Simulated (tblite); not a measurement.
## Geometry relaxation of C6H12O2Se (part 1 of 2)

System: C6H12O2Se.
Method: GFN2-xTB geometry optimisation, gas phase (tblite 0.8.0).

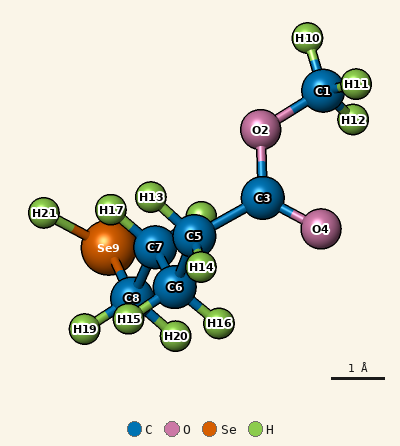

*The structure as given in the input (ball-and-stick view, seen at a tilt; atoms are numbered from 1 in the order of the input).*

Bond lengths as drawn: C–C 1.51 to 1.54 Å, C–H 1.10 to 1.12 Å, C–O 1.26 to 1.43 Å, C–Se 1.94 Å and H–Se 1.54 Å.

## Input file
```
{"job": {"xc": "GFN2-xTB", "basis": "xTB", "kind": "relax"}, "charge": 0, "multiplicity": 1}
C      3.213200     1.038100    -0.049000
O      2.114000     0.434100     0.627700
C      1.650800    -0.845900     0.311600
O      2.167700    -1.498400    -0.634800
C      0.465900    -1.405600     1.056000
C     -0.844300    -1.218200     0.263200
C     -1.250300     0.261600     0.161200
C     -2.582100     0.410900    -0.555200
Se    -3.072000     2.284100    -0.697900
H      3.392500     2.039900     0.396200
H      4.116100     0.417700     0.055300
H      2.950800     1.159600    -1.121600
H      0.380500    -0.918900     2.056100
H      0.639100    -2.490400     1.214700
H     -1.644500    -1.773300     0.792200
H     -0.732400    -1.649900    -0.740700
H     -1.338600     0.692600     1.189400
H     -0.477600     0.821400    -0.393600
H     -3.388200    -0.127300     0.000900
H     -2.509000    -0.013300    -1.578500
H     -3.260600     2.398100     0.828000
```

The first line tells a small driver script what to run in tblite; the rest is the geometry in Å.

Hardware: 1 CPU thread, shared host.

Command:
```bash
OMP_NUM_THREADS=1 python <driver script> task.json out
```

## Log
```
step      E/eV     max force
  0    -823.43804    4.070
  1    -823.60370    4.541
  2    -823.74871    0.586
  3    -823.78903    0.515
  4    -823.82886    0.448
  5    -823.84131    0.395
  6    -823.87705    0.295
  7    -823.88566    0.229
  8    -823.89760    0.226
  9    -823.90260    0.150
 10    -823.90692    0.138
 11    -823.90968    0.133
 12    -823.91270    0.136
 13    -823.91455    0.105
 14    -823.91556    0.071
 15    -823.91613    0.052
 16    -823.91650    0.047
 17    -823.91675    0.040
 18    -823.91675    0.040
 19    -823.91686    0.034
 20    -823.91717    0.041
 21    -823.91730    0.039
 22    -823.91766    0.075
 23    -823.91793    0.070
 24    -823.91824    0.039
 25    -823.91848    0.032
 26    -823.91867    0.036
 27    -823.91883    0.037
 28    -823.91900    0.038
 29    -823.91918    0.035
 30    -823.91935    0.030
 31    -823.91950    0.038
 32    -823.91963    0.039
 33    -823.91975    0.038
 34    -823.91990    0.036
 35    -823.92010    0.040
 36    -823.92035    0.047
 37    -823.92060    0.034
 38    -823.92077    0.032
 39    -823.92087    0.027
 40    -823.92097    0.027
 41    -823.92112    0.035
 42    -823.92135    0.045
 43    -823.92161    0.045
 44    -823.92185    0.034
 45    -823.92203    0.027
 46    -823.92217    0.034
 47    -823.92231    0.036
 48    -823.92245    0.028
 49    -823.92257    0.029
 50    -823.92267    0.045
 51    -823.92281    0.032
 52    -823.92300    0.027
 53    -823.92317    0.032
 54    -823.92331    0.029
 55    -823.92346    0.027
 56    -823.92363    0.032
 57    -823.92382    0.032
 58    -823.92401    0.036
 59    -823.92424    0.042
 60    -823.92453    0.042
 61    -823.92480    0.041
 62    -823.92488    0.146
 63    -823.92513    0.034
 64    -823.92522    0.026
 65    -823.92531    0.020
 66    -823.92538    0.018
 67    -823.92545    0.017
 68    -823.92550    0.014
 69    -823.92555    0.015
 70    -823.92560    0.016
 71    -823.92564    0.013
 72    -823.92567    0.015
 73    -823.92571    0.017
 74    -823.92576    0.018
 75    -823.92581    0.021
 76    -823.92585    0.014
 77    -823.92590    0.015
 78    -823.92595    0.015
 79    -823.92601    0.020
 80    -823.92606    0.018
 81    -823.92610    0.017
 82    -823.92613    0.018
 83    -823.92617    0.017
 84    -823.92622    0.018
 85    -823.92626    0.014
 86    -823.92632    0.022
 87    -823.92640    0.027
 88    -823.92650    0.031
 89    -823.92661    0.025
 90    -823.92667    0.015
 91    -823.92670    0.018
 92    -823.92674    0.019
 93    -823.92679    0.021
 94    -823.92684    0.016
 95    -823.92688    0.016
 96    -823.92690    0.015
 97    -823.92694    0.017
 98    -823.92700    0.021
 99    -823.92708    0.021
100    -823.92717    0.022
101    -823.92725    0.021
102    -823.92734    0.027
103    -823.92744    0.041
104    -823.92760    0.033
105    -823.92783    0.041
106    -823.92802    0.032
107    -823.92819    0.042
108    -823.92839    0.035
109    -823.92857    0.028
110    -823.92867    0.022
111    -823.92874    0.015
112    -823.92879    0.017
113    -823.92883    0.028
114    -823.92886    0.029
115    -823.92890    0.017
116    -823.92893    0.018
117    -823.92895    0.011
118    -823.92896    0.012
119    -823.92898    0.010
120    -823.92900    0.008
121    -823.92903    0.009
122    -823.92905    0.011
123    -823.92909    0.012
124    -823.92913    0.012
125    -823.92918    0.013
126    -823.92924    0.017
127    -823.92929    0.026
128    -823.92935    0.030
129    -823.92943    0.027
130    -823.92952    0.020
131    -823.92961    0.018
132    -823.92969    0.019
133    -823.92975    0.017
134    -823.92980    0.013
135    -823.92984    0.015
136    -823.92987    0.017
137    -823.92990    0.015
138    -823.92993    0.012
139    -823.92995    0.009
140    -823.92997    0.012
141    -823.92998    0.010
142    -823.93000    0.009
143    -823.93001    0.008
144    -823.93002    0.009
145    -823.93003    0.009
146    -823.93004    0.007
147    -823.93005    0.007
148    -823.93005    0.007
149    -823.93006    0.006
150    -823.93007    0.007
151    -823.93008    0.007
152    -823.93010    0.007
153    -823.93011    0.007
154    -823.93012    0.008
155    -823.93014    0.010
156    -823.93016    0.012
157    -823.93018    0.010
158    -823.93020    0.009
159    -823.93023    0.015
160    -823.93027    0.022
161    -823.93033    0.025
162    -823.93040    0.022
163    -823.93047    0.017
164    -823.93053    0.014
165    -823.93060    0.017
166    -823.93067    0.023
167    -823.93073    0.020
168    -823.93081    0.020
169    -823.93090    0.022
170    -823.93099    0.023
171    -823.93108    0.023
172    -823.93113    0.031
173    -823.93118    0.018
174    -823.93124    0.016
175    -823.93135    0.025
176    -823.93140    0.026
177    -823.93150    0.025
178    -823.93155    0.019
179    -823.93161    0.018
180    -823.93166    0.036
181    -823.93171    0.022
182    -823.93178    0.017
183    -823.93186    0.014
184    -823.93193    0.022
185    -823.93199    0.022
186    -823.93204    0.029
187    -823.93212    0.017
188    -823.93219    0.020
189    -823.93225    0.024
190    -823.93230    0.024
191    -823.93234    0.014
192    -823.93238    0.017
193    -823.93242    0.015
194    -823.93245    0.016
195    -823.93247    0.013
196    -823.93250    0.009
197    -823.93253    0.013
198    -823.93256    0.012
199    -823.93259    0.020
200    -823.93261    0.020
201    -823.93264    0.013
202    -823.93267    0.013
203    -823.93271    0.010
204    -823.93274    0.012
205    -823.93277    0.012
206    -823.93280    0.009
207    -823.93283    0.010
208    -823.93286    0.013
209    -823.93289    0.018
210    -823.93292    0.015
211    -823.93295    0.028
212    -823.93298    0.011
213    -823.93301    0.013
214    -823.93303    0.009
215    -823.93306    0.009
216    -823.93308    0.008
217    -823.93310    0.008
218    -823.93311    0.008
219    -823.93312    0.007
220    -823.93313    0.008
221    -823.93314    0.007
222    -823.93315    0.006
223    -823.93316    0.006
224    -823.93317    0.005
225    -823.93317    0.004
226    -823.93318    0.005
227    -823.93318    0.007
228    -823.93319    0.006
229    -823.93319    0.004
230    -823.93319    0.005
231    -823.93320    0.005
232    -823.93320    0.006
233    -823.93320    0.005
234    -823.93321    0.004
235    -823.93321    0.005
236    -823.93321    0.005
237    -823.93322    0.006
238    -823.93323    0.005
239    -823.93323    0.004
240    -823.93324    0.005
241    -823.93324    0.004
242    -823.93324    0.005
243    -823.93325    0.004
```

## Trajectory as extended XYZ (Å, eV, eV/Å), 11 of the 12 frames kept, from step=0 to step=243
```
21
Properties=species:S:1:pos:R:3:forces:R:3 step=0 energy=-823.43804
C     3.2132    1.0381   -0.0490   -0.1970  -0.1550  -0.4440
O     2.1140    0.4341    0.6277   -1.0780  -1.5300   0.4040
C     1.6508   -0.8459    0.3116    2.3850  -0.4940  -3.2610
O     2.1677   -1.4984   -0.6348   -1.3130   2.0900   2.8310
C     0.4659   -1.4056    1.0560    0.1020   0.4020   0.9060
C    -0.8443   -1.2182    0.2632   -0.1090   0.0490   0.2430
C    -1.2503    0.2616    0.1612    0.2420  -0.0660   0.3770
C    -2.5821    0.4109   -0.5552   -0.1170  -0.9230  -0.0020
Se   -3.0720    2.2841   -0.6979   -0.3560   0.2970   1.0560
H     3.3925    2.0399    0.3962   -0.3230  -0.7310  -0.1030
H     4.1161    0.4177    0.0553   -0.2630   0.1430  -0.1280
H     2.9508    1.1596   -1.1216    0.2890  -0.1180   0.4760
H     0.3805   -0.9189    2.0561    0.0200  -0.2250  -0.6560
H     0.6391   -2.4904    1.2147    0.0170   0.6010  -0.2020
H    -1.6445   -1.7733    0.7922    0.3540   0.2090  -0.2600
H    -0.7324   -1.6499   -0.7407    0.0160   0.1070   0.2410
H    -1.3386    0.6926    1.1894    0.1580  -0.2410  -0.6940
H    -0.4776    0.8214   -0.3936   -0.2330  -0.1660   0.3070
H    -3.3882   -0.1273    0.0009    0.4440   0.3610  -0.4600
H    -2.5090   -0.0133   -1.5785   -0.1570   0.3190   0.4610
H    -3.2606    2.3981    0.8280    0.1190   0.0720  -1.0910
21
Properties=species:S:1:pos:R:3:forces:R:3 step=22 energy=-823.91766
C     3.1354    0.9747   -0.0259   -0.0200  -0.0090   0.0130
O     2.0481    0.3752    0.6673   -0.0060  -0.0060   0.0100
C     1.6732   -0.8366    0.2418   -0.0320  -0.0070   0.0400
O     2.2003   -1.4116   -0.6717    0.0110  -0.0180  -0.0720
C     0.5101   -1.3714    1.0464   -0.0170   0.0000   0.0070
C    -0.8068   -1.2087    0.2765   -0.0130   0.0010  -0.0100
C    -1.2301    0.2550    0.1694    0.0100   0.0070   0.0030
C    -2.5665    0.3942   -0.5377    0.0020   0.0190   0.0010
Se   -3.1486    2.2774   -0.6682   -0.0020  -0.0280  -0.0100
H     3.2898    1.9463    0.4360    0.0120  -0.0070  -0.0140
H     4.0282    0.3531    0.0694    0.0000   0.0240  -0.0070
H     2.8952    1.0833   -1.0857    0.0070   0.0070   0.0110
H     0.4582   -0.8410    1.9960   -0.0010   0.0130   0.0260
H     0.6884   -2.4325    1.2254    0.0090   0.0030  -0.0030
H    -1.5867   -1.7706    0.7957    0.0020  -0.0040   0.0020
H    -0.6910   -1.6371   -0.7209    0.0050  -0.0020  -0.0080
H    -1.3047    0.6824    1.1729    0.0030   0.0020   0.0120
H    -0.4723    0.8224   -0.3737    0.0110   0.0040  -0.0050
H    -3.3582   -0.1527   -0.0232    0.0050  -0.0100   0.0050
H    -2.5124    0.0449   -1.5700    0.0130  -0.0030  -0.0030
H    -3.2585    2.4703    0.7615    0.0030   0.0110   0.0020
21
Properties=species:S:1:pos:R:3:forces:R:3 step=44 energy=-823.92185
C     3.1305    0.9697   -0.0104    0.0110  -0.0040  -0.0030
O     2.0915    0.3339    0.7220    0.0030  -0.0170  -0.0150
C     1.6506   -0.8302    0.2308    0.0000  -0.0050  -0.0240
O     2.0946   -1.3458   -0.7603   -0.0020   0.0140   0.0050
C     0.5095   -1.3777    1.0562    0.0030   0.0120   0.0110
C    -0.8075   -1.2072    0.2903    0.0060  -0.0110  -0.0050
C    -1.2199    0.2589    0.1773   -0.0060  -0.0090   0.0080
C    -2.5514    0.3868   -0.5406    0.0090  -0.0120   0.0000
Se   -3.1481    2.2588   -0.6981   -0.0110   0.0270   0.0170
H     3.2733    1.9461    0.4447   -0.0040   0.0040  -0.0040
H     4.0486    0.3825    0.0474    0.0130  -0.0080   0.0130
H     2.8465    1.0668   -1.0601   -0.0010   0.0210   0.0020
H     0.4726   -0.8483    2.0071   -0.0140  -0.0100   0.0290
H     0.6883   -2.4400    1.2281    0.0160   0.0170  -0.0020
H    -1.5931   -1.7640    0.8058    0.0040  -0.0030   0.0030
H    -0.6863   -1.6339   -0.7070   -0.0200  -0.0210  -0.0160
H    -1.3011    0.6898    1.1789    0.0030   0.0080   0.0040
H    -0.4573    0.8224   -0.3647   -0.0110  -0.0140   0.0070
H    -3.3404   -0.1667   -0.0275    0.0040   0.0110  -0.0050
H    -2.4826    0.0272   -1.5689   -0.0020   0.0000   0.0000
H    -3.2272    2.4879    0.7304    0.0020  -0.0010  -0.0260
21
Properties=species:S:1:pos:R:3:forces:R:3 step=66 energy=-823.92538
C     3.1532    0.9722    0.0128    0.0000  -0.0020   0.0060
O     2.1414    0.3018    0.7539   -0.0040   0.0050  -0.0080
C     1.6158   -0.7928    0.1918    0.0100  -0.0030  -0.0080
O     1.9640   -1.2282   -0.8731   -0.0080   0.0040   0.0070
C     0.5151   -1.3761    1.0497    0.0080  -0.0020  -0.0020
C    -0.8275   -1.2352    0.3239    0.0060  -0.0050   0.0020
C    -1.2313    0.2321    0.1885    0.0000  -0.0070   0.0030
C    -2.5491    0.3780   -0.5495   -0.0070   0.0160  -0.0020
Se   -3.1019    2.2642   -0.7411    0.0060  -0.0150  -0.0070
H     3.2822    1.9457    0.4791    0.0000  -0.0060   0.0050
H     4.0856    0.4055    0.0499   -0.0030   0.0000  -0.0040
H     2.8468    1.0806   -1.0297    0.0120  -0.0030   0.0070
H     0.4957   -0.8596    2.0089   -0.0050   0.0030  -0.0030
H     0.7314   -2.4335    1.2082    0.0030  -0.0020  -0.0040
H    -1.5954   -1.7796    0.8777    0.0000   0.0110   0.0020
H    -0.7366   -1.6876   -0.6658   -0.0080   0.0080  -0.0020
H    -1.3168    0.6760    1.1843    0.0020   0.0090  -0.0020
H    -0.4529    0.7756   -0.3515   -0.0150   0.0100   0.0020
H    -3.3596   -0.1491   -0.0435    0.0030  -0.0030   0.0040
H    -2.4729    0.0081   -1.5734    0.0000  -0.0120   0.0010
H    -3.1960    2.5188    0.6804    0.0010  -0.0040   0.0050
```

Run time: the GFN2-xTB geometry optimisation behind this (21 atoms in its input) took 1.6 s on one thread of Arm Neoverse V2. The machine was shared with other jobs.
